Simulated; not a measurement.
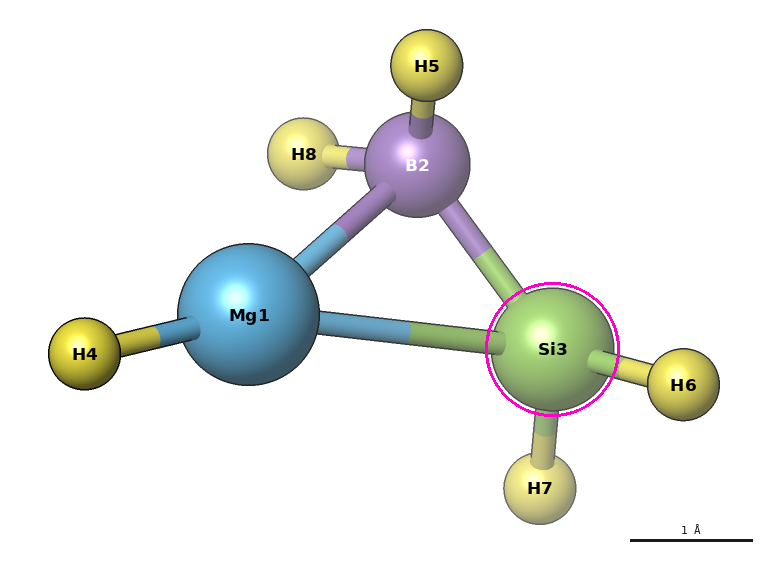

Orthographic view. Distant atoms are faded towards the background colour. The geometry was computed by an optimisation with PBE-D4/def2-SVP. No frequency run is at hand to confirm it as a minimum.

Question: Which atoms are bonded to the circled atom?

Answer: The circled atom is Si3; it is bonded to Mg1, B2, H6, H7.

Question: Of Si3 and H6, which is nearer the viewer?

Answer: H6; the bond to Si3 points away from the viewer, so it looks shorter than its 1.51 Å.

Question: Which atom is nearest the viewer?

Answer: H4, 1.9 Å in front of the mean position.

The run behind this (8 atoms in its input) needed 17 s (wall time) on 2 threads of Arm Neoverse V1. The host was shared, so the time is rough. The program was a development build.
